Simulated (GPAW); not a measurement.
# Charge redistribution in SnO₂

SnO₂ in the tetragonal space group P4₂/mnm, with a = 4.815 Å and c = 3.230 Å. Plotted is the PBE density from GPAW (a 550 eV cutoff and 4 × 4 × 6 k-points) minus the superposed densities of free spherical atoms, in a plane that holds the shortest Sn–O distance. The geometry is the one relaxed with PBE. Green marks more electrons than in the free atoms, pink fewer; grey discs hide the 0.65 Å about each nucleus in or near the plane.

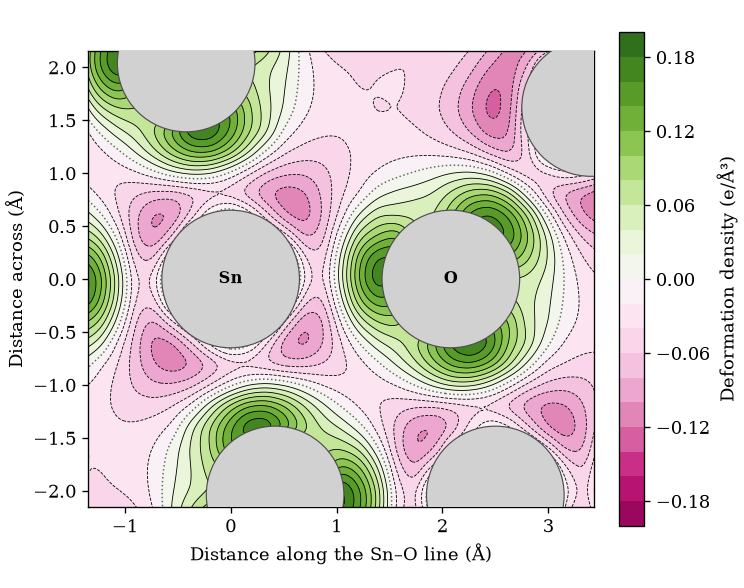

Sn and O are 2.08 Å apart. Halfway between them the deformation density is 0.034 e/Å³. In this plane O sits in a shell of extra electrons and Sn in one of missing electrons. Counted over the region closer to an atom than to any other, the charges are O −0.28 e and Sn +0.57 e (positive where electrons were lost). Charges counted in this way are much smaller than oxidation numbers.

Unless a measurement is named, the values are calculated.

Cost of the run (GPAW, SCF and density, PBE, SnO2, 6 atoms, k-mesh 6×4×4, cutoff 550 eV): 12 s of wall time on 4 MPI ranks of Arm Neoverse V2, shared host.
